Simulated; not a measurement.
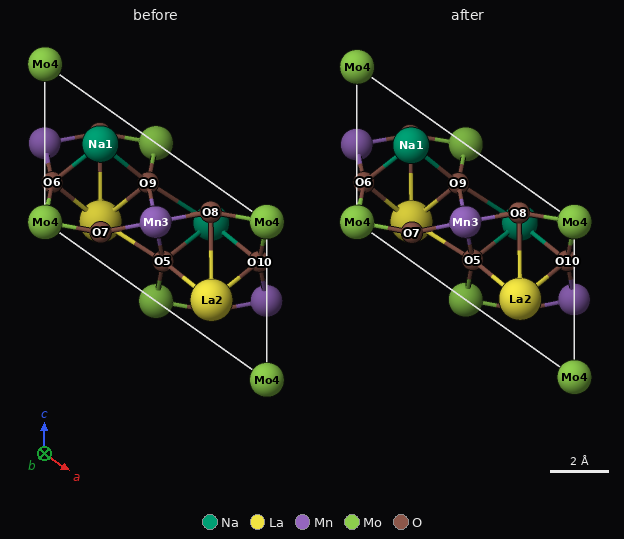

The structure of solid NaLaMnMoO$_{6}$ (a generated structure, set up in Cm) before (left) and after (right) a relaxation, at one scale.

Style: ball-and-stick. Shown: the conventional cell (2 times the calculation's cell), along the b axis. Lengths and directions refer to the drawn axes.

The run lets cell and atoms move.

Theory: Kohn-Sham DFT of a periodic cell, PBE, built-in PAW.

Input
```yaml
crystal:
  lattice:
    - [4.72242, -2.73688, 0.0]
    - [4.72242, 2.73688, 0.0]
    - [-3.17602, 0.0, 4.47137]
  atoms:
    - { symbol: Na, position: [0.25021, 0.25021, 0.74459] }
    - { symbol: La, position: [0.75117, 0.75117, 0.25707] }
    - { symbol: Mn, position: [0.49918, 0.49918, 0.49917], spin: 4.0 }
    - { symbol: Mo, position: [0.0011, 0.0011, 0.00114], spin: 1.0 }
    - { symbol: O, position: [0.28503, 0.78106, 0.2852] }
    - { symbol: O, position: [0.78106, 0.28503, 0.2852] }
    - { symbol: O, position: [0.25187, 0.25187, 0.18775] }
    - { symbol: O, position: [0.74777, 0.74777, 0.81124] }
    - { symbol: O, position: [0.21883, 0.71407, 0.71525] }
    - { symbol: O, position: [0.71407, 0.21883, 0.71525] }
hamiltonian:
  xc: pbe
  pseudopotentials: { kind: paw }
magnetization:
  spin_polarized: true
kpoints:
  mp_grid: { grid: [5, 5, 5] }
scf:
  occupations: { method: fermi_dirac, width: 0.05 }
output:
  forces: true
  stress: true
  eigenvalues: true
relax:
  f_tol: 0.01
  max_steps: 40
  cell: { stress_tol: 0.05, p_target: 10.0 }
```

Launched with:
```bash
dft run input.yaml --threads 8 --pin off --max-ram 20480MiB --backend cpu --events-out ev --progress --plain --runs-dir out
```

**What changed between the two?**

The energy rises by 19.6 meV per atom in 7 accepted moves (11 points after the start). With the target pressure of 10 GPa, the enthalpy E + pV changes by −20.1 meV per atom. The largest force component goes from 0.19 to 0.0038 eV/Å. Pressure: 0.91 GPa at the start and 10.01 GPa at the end. The line search rejected the trial steps at points 3, 5 of the run. At 2 points the geometry stayed and the basis and grid were re-selected for the new cell (energy shift of 1.8 meV per atom at most each time). The largest moves relative to the cell, 0.024 Å, are those of O5, O6 and O8. O8 goes along [−1 0 −3]. By element the largest moves are O 0.024 Å, La 0.010 Å, Na 0.004 Å, Mo 0.001 Å. Mn stays in place. The drawn cell changes as follows: a 9.445 → 9.264 Å (−1.9 %), b 5.474 → 5.367 Å (−1.9 %), c 5.485 → 5.392 Å (−1.7 %); the volume changes by −5.5 %. Near-neighbour distances that change, for instance: La2–O5 2.922 → 2.846 Å, La2–O10 2.940 → 2.868 Å, La2–Mo4 3.373 → 3.304 Å, La2–Mn3 3.389 → 3.322 Å. The space group stays Cm (No. 8). The program noted that the starting moments weren't kept. The run took 2.1 min on 8 threads of Arm Neoverse V2 (shared host), peak memory 0.93 GiB.

Limits of the set-up: only the magnetic order of this start and cell was tried (total moment 1.2 μB per cell).
